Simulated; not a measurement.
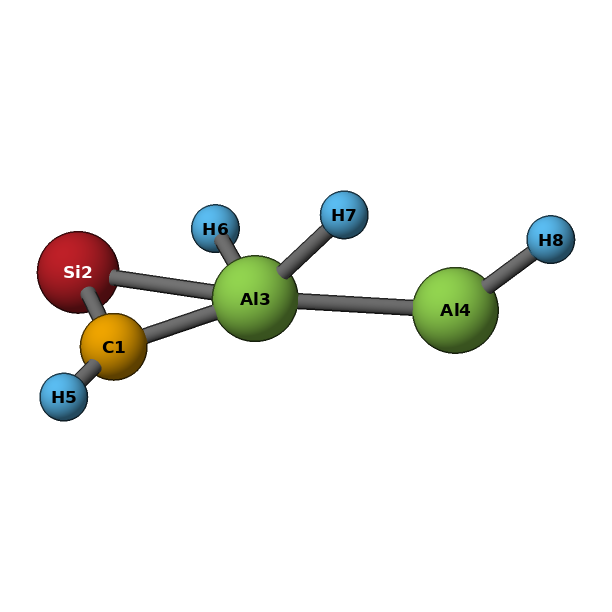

The questions are on Mulliken charges. The computed structure is the end point of a PBE0-D4/def2-TZVP optimisation. No frequency run is at hand to confirm it as a minimum. Level of theory: RKS PBE0-D4/def2-TZVP.

List the Mulliken charges.

```
atom  value (e)
  C1      −0.41
 Si2       0.05
 Al3       0.17
 Al4       0.19
  H5       0.14
  H6      −0.02
  H7      −0.06
  H8      −0.06
```

Mulliken values depend strongly on the basis set and can even reverse the polarity of a bond.

Timing: the PBE0-D4/def2-TZVP run behind this (8 atoms in its input) took 43 s (wall time) on 2 threads of AMD EPYC 7R13. The host was shared with other jobs. The program was a development build.
